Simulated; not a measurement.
# The stack of Sc2CCl2 MXene under 2H-WSSe, shifted by two thirds of the diagonal between two gates

Wanted: Fermi level and gate voltage of the stack of Sc2CCl2 MXene under 2H-WSSe, shifted by two thirds of the diagonal as it is charged.

Calculated with an electronic-structure code; plane-wave DFT, LDA, built-in PAW.

## Step 1: The starting structure

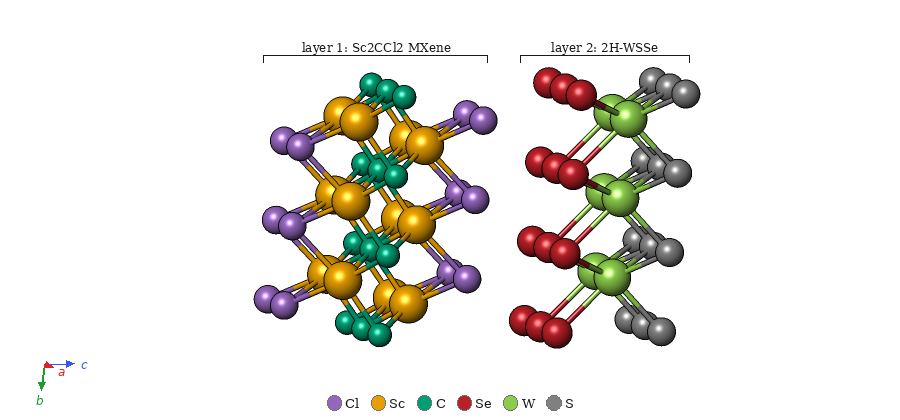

Start, viewed from the side, with the c axis across the page; chlorine purple, scandium orange, carbon teal, selenium red, tungsten green, sulfur grey. 2×3×1 cells are drawn. Bonds to atoms that aren't drawn are left out. Some periodic images of atoms are drawn too.

The cell holds 8 atoms: 2 Cl, 2 Sc, 1 C, 1 Se, 1 W and 1 S. Cell: a = 3.238 Å, b = 3.238 Å, c = 56.434 Å, α = 90.0°, β = 90.0°, γ = 120.0°. Regions: layer 1: Sc2CCl2 MXene, 5 atoms (2 Cl, 2 Sc and 1 C); layer 2: 2H-WSSe, 3 atoms (1 Se, 1 W and 1 S). Vacuum lies along c.

As a file:

```cif
data_structure
_symmetry_space_group_name_H-M 'P 1'
_symmetry_Int_Tables_number 1
_cell_length_a 3.2380
_cell_length_b 3.2380
_cell_length_c 56.4339
_cell_angle_alpha 90.000
_cell_angle_beta 90.000
_cell_angle_gamma 120.000
_cell_volume 512.43
loop_
_atom_site_label
_atom_site_type_symbol
_atom_site_fract_x
_atom_site_fract_y
_atom_site_fract_z
_atom_site_occupancy
Cl1 Cl 0.33333 0.66667 0.38718 1
Sc2 Sc 0.66667 0.33333 0.41804 1
C3 C 0.00000 0.00000 0.44060 1
Sc4 Sc 0.33333 0.66667 0.46315 1
Cl5 Cl 0.66667 0.33333 0.49401 1
Se6 Se 0.00000 0.00000 0.54894 1
W7 W 0.66667 0.33333 0.58280 1
S8 S 0.00000 0.00000 0.61282 1
```

## Step 2: Relaxation

The starting cell is a guess, so the in-plane lattice and the atoms are relaxed first, with the slab cut off from its images along the normal.

Contents of input.yaml:

```yaml
crystal:
  lattice:
    - [3.23804, 0.0, 0.0]
    - [-1.61902, 2.8042248985, 0.0]
    - [0.0, 0.0, 56.4339390658]
  atoms:
    - { symbol: Cl, position: [0.3333333333, 0.6666666667, 0.3871783604] }
    - { symbol: Sc, position: [0.6666666667, 0.3333333333, 0.4180398941] }
    - { symbol: C, position: [0.0, 0.0, 0.4405959169] }
    - { symbol: Sc, position: [0.3333333333, 0.6666666667, 0.4631519398] }
    - { symbol: Cl, position: [0.6666666667, 0.3333333333, 0.4940134734] }
    - { symbol: Se, position: [0.0, 0.0, 0.5489449571] }
    - { symbol: W, position: [0.6666666667, 0.3333333333, 0.582802596] }
    - { symbol: S, position: [0.0, 0.0, 0.6128216396] }
  periodic: [true, true, false]
kpoints:
  mp_grid: { grid: [12, 12, 1] }
hamiltonian:
  xc: lda
scf:
  occupations: { method: fermi_dirac, width: 0.05 }
  convergence: { dr2_threshold: 1.0e-09 }
relax:
  f_tol: 0.004
  max_steps: 90
  cell: {}
output:
  write_potential: true
  write_density: true
  volumetric_format: npy
```

Run with:

```sh
$ dft run input.yaml --threads 4 --pin off --max-ram 12288MiB --backend cpu --events-out ev --progress --plain --runs-dir out
```

Numbers of over 12 decimals in the logs are rounded to 6 here.

The program printed:

```text
Warning: relax.cell: scf.convergence.dr2_threshold = 1e-9 eV is looser than the 1.54789181455e-10 eV advised for a relaxation that steers and ends on the stress (1e-10 eV for each atom of the cell: 8, times the square of relax.cell.stress_2d_tol = 0.05 N/m over 22.7 Å (the atoms' height at the walk's start and 5 Å past either face), 2.199e-2 GPa, over a crystal's default 0.05). What an SCF threshold leaves in a stress goes as its square root, and in the free energy as the threshold itself, and one threshold admits the most on a small cell: [figures from the program's tests cut] Set scf.convergence.dr2_threshold to 1.54789181455e-10 eV or tighter. [rest of the remark cut]
Engine: dft, aarch64-unknown-linux-gnu
Pseudopotentials: kind: paw
Pseudopotential: Cl, paw, valence charge 7, recommended cutoff 420 eV (normal), Cl.paw
Pseudopotential: Sc, paw, valence charge 11, recommended cutoff 420 eV (normal), Sc.paw
Pseudopotential: C, paw, valence charge 4, recommended cutoff 420 eV (normal), C.paw
Pseudopotential: Se, paw, valence charge 16, recommended cutoff 420 eV (normal), Se.paw
Pseudopotential: W, paw, valence charge 14, recommended cutoff 420 eV (normal), W.paw
Pseudopotential: S, paw, valence charge 6, recommended cutoff 420 eV (normal), S.paw
Functional definition: SPW92
  exchange = slater_x
  correlation = pw_c
Crystal: 8 atoms, lattice volume = 512.431 Å³
Basis set: ecut = 420 eV, 10209 PW (Γ)
Bands: 46, of which v1, the nominal top of the filled ones, is band 38 counted from 1 (37 counted from 0)
Symmetry: 6 space group operations
Space group: P3m1 (ITA 156), of the structure as read, at distance tolerance 8.0e-5 Å
k-points: 19 of 144 (time reversal used)
Non-local potential: Cl, projectors of the file, l = 0: 2, l = 1: 2, l = 2: 2
Non-local potential: Sc, projectors of the file, l = 0: 3, l = 1: 2, l = 2: 3, l = 3: 1
Non-local potential: C, projectors of the file, l = 0: 2, l = 1: 2, l = 2: 1
Non-local potential: Se, projectors of the file, l = 0: 2, l = 1: 2, l = 2: 3, l = 3: 1
Non-local potential: W, projectors of the file, l = 0: 3, l = 1: 2, l = 2: 2, l = 3: 1
Non-local potential: S, projectors of the file, l = 0: 2, l = 1: 2, l = 2: 2
PAW form: soft (Blöchl's): semilocal exchange-correlation on the pseudo side does not see the compensation charge
PAW frozen core: Cl, regenerated for the run's functional, and the local potential with it (the file was generated under x = pbe(κ = 0.804, μ = 0.219515), c = pbe(β = 0.066725))
PAW frozen core: Sc, regenerated for the run's functional, and the local potential with it (the file was generated under x = pbe(κ = 0.804, μ = 0.219515), c = pbe(β = 0.066725))
PAW frozen core: C, regenerated for the run's functional, and the local potential with it (the file was generated under x = pbe(κ = 0.804, μ = 0.219515), c = pbe(β = 0.066725))
PAW frozen core: Se, regenerated for the run's functional, and the local potential with it (the file was generated under x = pbe(κ = 0.804, μ = 0.219515), c = pbe(β = 0.066725))
PAW frozen core: W, regenerated for the run's functional, and the local potential with it (the file was generated under x = pbe(κ = 0.804, μ = 0.219515), c = pbe(β = 0.066725))
PAW frozen core: S, regenerated for the run's functional, and the local potential with it (the file was generated under x = pbe(κ = 0.804, μ = 0.219515), c = pbe(β = 0.066725))
PAW one-centre angular grid: Cl, 110 points (default); XC on 64 Gauss nodes
PAW one-centre angular grid: Sc, 590 points (default); XC on 64 Gauss nodes
PAW one-centre angular grid: C, 110 points (default); XC on 64 Gauss nodes
PAW one-centre angular grid: Se, 590 points (default); XC on 64 Gauss nodes
PAW one-centre angular grid: W, 590 points (default); XC on 64 Gauss nodes
PAW one-centre angular grid: S, 110 points (default); XC on 64 Gauss nodes
Initial density: superposition of atomic densities (neutral atoms: chi_scale 0, normalization atom), corrected by the library's trained network
Initial wavefunctions: pseudopotential atomic-orbital guess
Functional: x = slater, c = lda
SCF iter   1: F=—  HF=-22901.224091 eV  |F-HF|=—  |Δ(HF+E_count)|=         —  Δρ=4.31e-3  dr2=3.43e-1  ethr=1.77e-3  ⟨swp⟩=11.3  Hψ=5148  notcnv=0  defer=3
preconditioner: auto → LDOS  [insulator: Δε(μ)=0.156 eV  Ē_g=8.064 eV  σ=0.050 eV  W_gap=0.50  n_scr=34 (ndim 8)  ℏωp=10.6 eV  f_vac=0.713  D(μ)=0.66/eV (n_scr^D=8)  ε∞_Penn≈2.7  β→1.0]
SCF iter   2: F=—  HF=-22901.574598 eV  |F-HF|=—  |Δ(HF+E_count)|=   3.51e-1  Δρ=8.94e-3  dr2=3.50e0  ethr=4.51e-4  ⟨swp⟩=6.2  Hψ=2149  notcnv=0  defer=45  recentre
SCF iter   3: F=—  HF=-22901.198910 eV  |F-HF|=—  |Δ(HF+E_count)|=   3.76e-1  Δρ=2.44e-3  dr2=1.86e-1  ethr=4.51e-4  ⟨swp⟩=5.7  Hψ=2113  notcnv=0  defer=40
SCF iter   4: F=—  HF=-22901.184701 eV  |F-HF|=—  |Δ(HF+E_count)|=   1.42e-2  Δρ=9.68e-4  dr2=5.11e-3  ethr=2.44e-4  ⟨swp⟩=3.6  Hψ=1439  notcnv=0  defer=39
SCF iter   5: F=—  HF=-22901.185674 eV  |F-HF|=—  |Δ(HF+E_count)|=   9.73e-4  Δρ=3.73e-4  dr2=1.87e-3  ethr=6.73e-6  ⟨swp⟩=3.2  Hψ=1735  notcnv=0  defer=39
SCF iter   6: F=—  HF=-22901.185541 eV  |F-HF|=—  |Δ(HF+E_count)|=   1.33e-4  Δρ=1.67e-4  dr2=2.19e-4  ethr=2.47e-6  ⟨swp⟩=2.9  Hψ=1341  notcnv=0  defer=39
SCF iter   7: F=—  HF=-22901.185520 eV  |F-HF|=—  |Δ(HF+E_count)|=   2.11e-5  Δρ=7.62e-5  dr2=1.58e-5  ethr=2.89e-7  ⟨swp⟩=3.2  Hψ=1542  notcnv=0  defer=39
SCF iter   8: F=—  HF=-22901.185531 eV  |F-HF|=—  |Δ(HF+E_count)|=   1.08e-5  Δρ=2.61e-5  dr2=4.13e-6  ethr=2.08e-8  ⟨swp⟩=3.2  Hψ=1842  notcnv=0  defer=39
SCF iter   9: F=—  HF=-22901.185556 eV  |F-HF|=—  |Δ(HF+E_count)|=   2.53e-5  Δρ=1.23e-5  dr2=7.21e-7  ethr=5.44e-9  ⟨swp⟩=2.9  Hψ=1525  notcnv=0  defer=39
SCF iter  10: F=—  HF=-22901.185556 eV  |F-HF|=—  |Δ(HF+E_count)|=   3.56e-8  Δρ=6.03e-6  dr2=1.98e-7  ethr=9.49e-10  ⟨swp⟩=3.1  Hψ=1605  notcnv=0  defer=39
SCF iter  11: F=—  HF=-22901.185556 eV  |F-HF|=—  |Δ(HF+E_count)|=   9.26e-9  Δρ=2.21e-6  dr2=1.61e-8  ethr=2.60e-10  ⟨swp⟩=3.1  Hψ=1502  notcnv=0  defer=39
SCF iter  12: F=—  HF=-22901.185556 eV  |F-HF|=—  |Δ(HF+E_count)|=   2.50e-9  Δρ=7.94e-7  dr2=3.76e-9  ethr=2.12e-11  ⟨swp⟩=3.6  Hψ=1828  notcnv=0  defer=39
SCF iter  13: F=—  HF=-22901.185556 eV  |F-HF|=—  |Δ(HF+E_count)|=  7.97e-10  Δρ=4.36e-7  dr2=7.98e-9  ethr=1.32e-12  ⟨swp⟩=13.2  Hψ=7177  notcnv=0
SCF iter  14: F=-22901.185556 eV  HF=-22901.185556 eV  |F-HF|=4.07e-10  |Δ(HF+E_count)|=  5.97e-10  Δρ=2.06e-7  dr2=1.79e-10  ethr=1.32e-12  ⟨swp⟩=9.7  Hψ=6215  notcnv=0
SCF 1 converged in 14 iterations: F = -22901.185556 eV  dr2 = 1.79e-10
[...]
SCF iter  12: F=-22901.942737 eV  HF=-22901.942737 eV  |F-HF|=5.28e-10  |Δ(HF+E_count)|=   1.58e-9  Δρ=2.55e-7  dr2=6.18e-10  ethr=1.32e-12  ⟨swp⟩=12.7  Hψ=7129  notcnv=0
SCF 3 converged in 12 iterations: F = -22901.942737 eV  dr2 = 6.18e-10
relax step   3: F+E_penalty+E_count = -22901.94273690 eV  Δ(F+E_penalty+E_count) = -4.609e-2 eV  max|allowed force component| = 6.450e-1 eV/Å  Δτ_max = 0.1905 Å  P = -2.044 N/m  Ω = 536.531 Å³  energy of the carried Pulay correction = -2.337e-3 eV  fix = [c, alpha, beta]  reactions: c -0.000 N/m  (12 SCF iters, accepted)
[...]
relax step   4: F+E_penalty+E_count = -22901.99129011 eV  Δ(F+E_penalty+E_count) = -4.855e-2 eV  max|allowed force component| = 1.024e-1 eV/Å  Δτ_max = 0.1379 Å  P = -0.086 N/m  Ω = 529.029 Å³  energy of the carried Pulay correction = -1.621e-3 eV  fix = [c, alpha, beta]  reactions: c -0.000 N/m  (13 SCF iters, accepted)
[...]
relax step   5: F+E_penalty+E_count = -22901.99186640 eV  Δ(F+E_penalty+E_count) = -5.763e-4 eV  max|allowed force component| = 3.711e-2 eV/Å  Δτ_max = 0.0311 Å  P = -0.129 N/m  Ω = 528.746 Å³  energy of the carried Pulay correction = -1.594e-3 eV  fix = [c, alpha, beta]  reactions: c -0.000 N/m  (10 SCF iters, accepted)
[...]
relax step   6: F+E_penalty+E_count = -22901.99197302 eV  Δ(F+E_penalty+E_count) = -1.066e-4 eV  max|allowed force component| = 7.996e-3 eV/Å  Δτ_max = 0.0099 Å  P = -0.035 N/m  Ω = 528.665 Å³  energy of the carried Pulay correction = -1.586e-3 eV  fix = [c, alpha, beta]  reactions: c -0.000 N/m  (9 SCF iters, accepted)
[...]
relax step   7: F+E_penalty+E_count = -22901.99197730 eV  Δ(F+E_penalty+E_count) = -4.283e-6 eV  max|allowed force component| = 3.194e-3 eV/Å  Δτ_max = 0.0003 Å  P = -0.026 N/m  Ω = 528.648 Å³  energy of the carried Pulay correction = -1.584e-3 eV  fix = [c, alpha, beta]  reactions: c -0.000 N/m  (6 SCF iters, accepted)
Initial wavefunctions: pseudopotential atomic-orbital guess (no wavefunctions were taken with the density)
iter 1 solved again at ethr=1.55e-7 eV; its pass at ethr=3.10e-3 eV (dr2=1.18e-4 eV) is discarded
SCF iter   1: F=—  HF=-22901.991301 eV  |F-HF|=—  |Δ(HF+E_count)|=         —  Δρ=1.38e-4  dr2=3.38e-6  ethr=1.55e-7  ⟨swp⟩=6.9  Hψ=9448  notcnv=0
SCF iter   2: F=—  HF=-22901.993816 eV  |F-HF|=—  |Δ(HF+E_count)|=   2.52e-3  Δρ=2.63e-5  dr2=6.41e-6  ethr=4.44e-9  ⟨swp⟩=3.7  Hψ=2010  notcnv=0
SCF iter   3: F=—  HF=-22901.993817 eV  |F-HF|=—  |Δ(HF+E_count)|=   4.59e-7  Δρ=3.00e-5  dr2=9.01e-6  ethr=4.44e-9  ⟨swp⟩=3.5  Hψ=1765  notcnv=0
SCF iter   4: F=—  HF=-22901.993815 eV  |F-HF|=—  |Δ(HF+E_count)|=   1.57e-6  Δρ=9.39e-6  dr2=8.12e-7  ethr=4.44e-9  ⟨swp⟩=2.5  Hψ=1314  notcnv=0
SCF iter   5: F=—  HF=-22901.993815 eV  |F-HF|=—  |Δ(HF+E_count)|=   3.70e-7  Δρ=1.81e-6  dr2=8.89e-8  ethr=1.07e-9  ⟨swp⟩=2.9  Hψ=1525  notcnv=0
SCF iter   6: F=—  HF=-22901.993815 eV  |F-HF|=—  |Δ(HF+E_count)|=   2.36e-7  Δρ=4.73e-7  dr2=1.83e-9  ethr=1.17e-10  ⟨swp⟩=3.2  Hψ=1606  notcnv=0
SCF iter   7: F=—  HF=-22901.993815 eV  |F-HF|=—  |Δ(HF+E_count)|=  2.58e-10  Δρ=2.23e-7  dr2=1.49e-9  ethr=1.32e-12  ⟨swp⟩=18.5  Hψ=8288  notcnv=0
SCF iter   8: F=-22901.993815 eV  HF=-22901.993815 eV  |F-HF|=2.20e-9  |Δ(HF+E_count)|=   6.33e-9  Δρ=1.33e-7  dr2=2.93e-10  ethr=1.32e-12  ⟨swp⟩=8.8  Hψ=5931  notcnv=0
SCF 8 converged in 8 iterations: F = -22901.993815 eV  dr2 = 2.93e-10
relax step   8: F+E_penalty+E_count = -22901.99381517 eV  Δ(F+E_penalty+E_count) = -1.838e-3 eV  max|allowed force component| = 3.205e-3 eV/Å  Δτ_max = 0.0000 Å  P = +0.003 N/m  Ω = 528.648 Å³  fix = [c, alpha, beta]  reactions: c +0.000 N/m  stress off target by 3.14e-3 N/m on what of the cell is left free  SCF on the basis re-selected at this cell (its energy is not comparable with the rows above)  (8 SCF iters)
basis re-selected at this cell: Δ(F+E_penalty+E_count) = -1.838e-3 eV, ΔP = +0.029 N/m vs the last step (what re-selecting the basis moved, of the pressure what is left beyond the Pulay correction that the steps carried, after the strain that the cell walked since its last selection, with what the two solves' SCF thresholds leave and, on support functions, any second-order correction that the steps lacked; it is no m [...]
WARN: The output density's exchange-correlation potential varies sharply where the density is thin. Do not read a vacuum level from v_tot or v_xc, or from such a field of the output density. On a cell that repeats whose density bears no net charge and no dipole along the vacuum's axis use v_es (v_loc + v_h of the components); under efield.dipole_correction with no amplitude use v_es + v_field, which holds any externa [...]
SCF converged after 8 iterations
Free energy (F): -22901.993815 eV
Harris-Foulkes:  -22901.993815 eV  (|F-HF|=2.20e-9)
Internal energy: -22901.989762 eV  (E = F + TS)
E sigma→0 (E₀):  -22901.991789 eV
Entropy (-TS):   -0.004053 eV (-0.507 meV/atom)
Fermi energy:    -5.644136 eV
--- Per-component energies (eV) ---
  E_band       = -2044.247689
  E_kinetic    = 1620.914845
  E_local      = -540139.427353  (includes V_loc(G=0)·N_el)
  E_nonlocal   = -295.416001
  E_hartree    = 268960.518659
  E_xc         = -936.974704
  E_vxc        = -992.738241  (∫ρ·V_xc dr)
  E_paw        = -13866.376574  (= ΣΔE_a)
  E_vpaw       = -158.618547  (= ΣTr[D̂ρ^β])
  E_aug_tail   = -0.000457  (compensation charges beyond the density's cutoff)
  E_ewald      = 261751.064447
  E_core_change = 3.707374  (= ΣΔE_core)
  E_smearing   = -0.004053  (= −TS)
  E_closure    = -0.000000  (closes the sum)
  Σ components = -22901.993815   (vs F -22901.993815, Δ=0.00e0)
--- Forces (eV/Å), atoms counted from 1 ---
  atom   1  Cl     0.00000000    -0.00000000    -0.00148909
  atom   2  Sc    -0.00000000     0.00000000     0.00137115
  atom   3  C     -0.00000000     0.00000000     0.00328813
  atom   4  Sc     0.00000000    -0.00000000    -0.00129738
  atom   5  Cl    -0.00000000     0.00000000    -0.00090605
  atom   6  Se    -0.00000000     0.00000000     0.00211114
  atom   7  W      0.00000000    -0.00000000    -0.00058137
  atom   8  S      0.00000000    -0.00000000    -0.00182850
  max |Σ_I F_I| component: 6.68e-4 eV/Å
--- 2D stress c σ (N/m, compression-positive) ---
        0.003143      -0.000000      -0.000000
       -0.000000       0.003143       0.000000
       -0.000000       0.000000       0.000000
  P = ½ c Tr σ = 0.0031 N/m
--- Band table (eV; the first three rows and the last of 19) ---
  k-point 0: bands = [... 34 lower, -7.1373, -6.1403, -6.1403, -5.6605, -3.6220, -3.5938, -3.5938, -3.0430, ... 4 higher]
  k-point 1: bands = [... 34 lower, -6.9896, -6.4112, -6.2125, -5.7477, -3.7896, -3.5023, -3.4632, -3.2009, ... 4 higher]
  k-point 2: bands = [... 34 lower, -7.0872, -6.8465, -6.3459, -6.0756, -4.2473, -3.5734, -3.1768, -3.1645, ... 4 higher]
  k-point 18: bands = [... 34 lower, -7.8362, -7.8337, -6.9565, -5.9575, -4.4928, -3.1982, -2.6600, -2.6583, ... 4 higher]
  the weakly bound empty levels are not read free of the cell's end (no_gap_told)
--- Relaxed structure (7 steps of the walk, 7 accepted, 1 SCFs on fresh bases) ---
  F+E_penalty+E_count = -22901.99381517 eV   max|allowed force component| = 3.205e-3 eV/Å   (the final SCF, on the basis selected at the relaxed cell)
  cell:  # Å, volume = 528.6481 Å³
    - [3.288878, 0.0, 0]
    - [-1.644439, 2.848252, 0]
    - [0, 0, 56.4339390658]
  atoms:
    - { symbol: Cl, position: [0.333333, 0.666667, 0.391950] }
    - { symbol: Sc, position: [0.666667, 0.333333, 0.421378] }
    - { symbol: C, position: [-2.255140518769849e-17, -1.8503717076816675e-17, 0.443178] }
    - { symbol: Sc, position: [0.333333, 0.666667, 0.464869] }
    - { symbol: Cl, position: [0.666667, 0.333333, 0.494445] }
    - { symbol: Se, position: [-2.255140518769849e-17, -1.8503717076816675e-17, 0.548823] }
    - { symbol: W, position: [0.666667, 0.333333, 0.578276] }
    - { symbol: S, position: [-2.255140518769849e-17, -1.8503717076816675e-17, 0.604630] }
```

Wall time 2.2 min (4 threads of Arm Neoverse V1, shared host); peak memory 1.1 GiB.

Step by step:

```tsv
step	energy less that of the first step (eV)	largest force component (eV/Å)	volume (Å³)
1	0.0000	3.0599	512.43
2	-0.7111	0.8029	513.86
3	-0.7572	0.6450	536.53
4	-0.8057	0.1024	529.03
5	-0.8063	0.0371	528.75
6	-0.8064	0.0080	528.67
7	-0.8064	0.0032	528.65
8*	-0.8083	0.0032	528.65
```

Relaxation steps marked * repeat the geometry before them on a plane-wave basis chosen anew for their cell, so energy and pressure can jump there.

The run keeps the 6 symmetry operations that it works with, so distortions that break them were not tested.

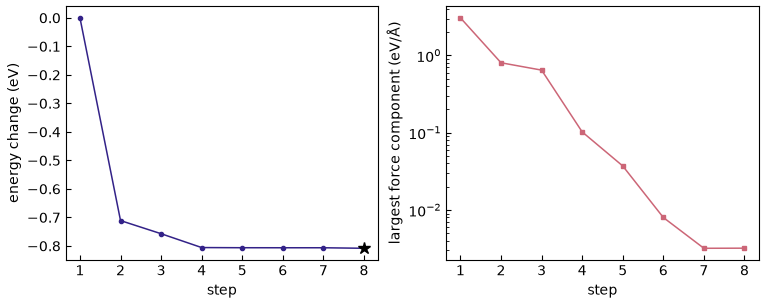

Energy and largest force along the relaxation. Stars mark steps on a basis chosen anew.

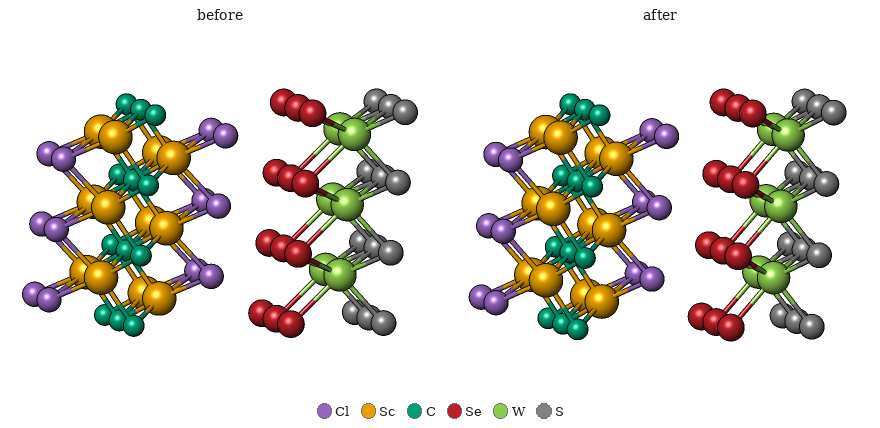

The structure before and after the relaxation, drawn at the same scale. Bonds to atoms that aren't drawn are left out.

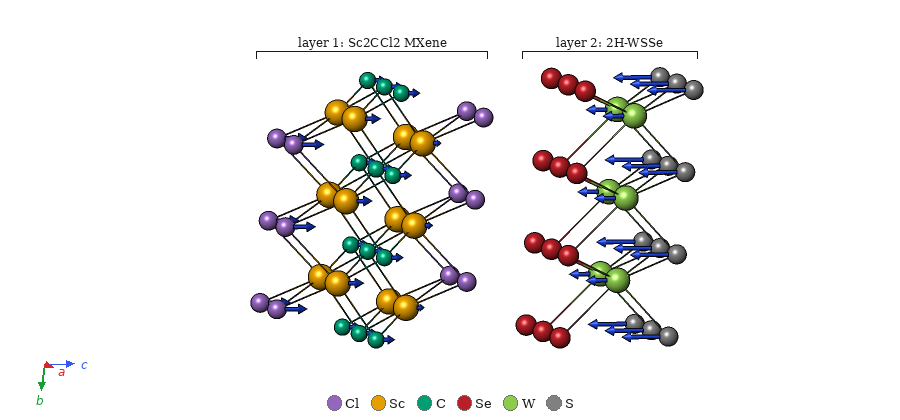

Displacements in the relaxation, exaggerated, measured against the changing cell; the longest in the cell stands for 0.46 Å. Bonds to atoms that aren't drawn are left out. 2×3×1 cells are drawn. Some periodic images of atoms are drawn too.

```tsv
cell as run	before	after	change
a (Å)	3.238	3.289	+1.6 %
b (Å)	3.238	3.289	+1.6 %
```

The atoms that moved most (Å, along periodic axes as changes of fractional coordinates times the final cell, across vacuum about the mean position):

```tsv
atom	dx	dy	dz	length
S8	0.000	0.000	-0.462	0.462
Cl1	0.000	0.000	0.269	0.269
W7	0.000	0.000	-0.255	0.255
Sc2	0.000	0.000	0.188	0.188
C3	0.000	0.000	0.146	0.146
Sc4	0.000	0.000	0.097	0.097
Cl5	0.000	0.000	0.024	0.024
Se6	0.000	0.000	-0.007	0.007
```

Numbers from this step:

- energy at zero smearing: -22901.9918 eV

The lattice constant a goes from 3.238 to 3.289 Å.

(Part 1 of 5 ends here.)

[Logs are printed without paths, hosts, clocks, repeated set-up lines and the standing remarks that a program may print on its own settings, such as how far it seeks lower states.]

[Hosts, paths, dates, database ids (printed as entryN), source tags and the programs' standing remarks are cut or masked in the printed files.]

[Maps of the electrostatic potential energy from the program leave out the sawtooth potential of an applied field or a dipole correction, so their vacuum need not be flat; planar profiles and work functions include it.]
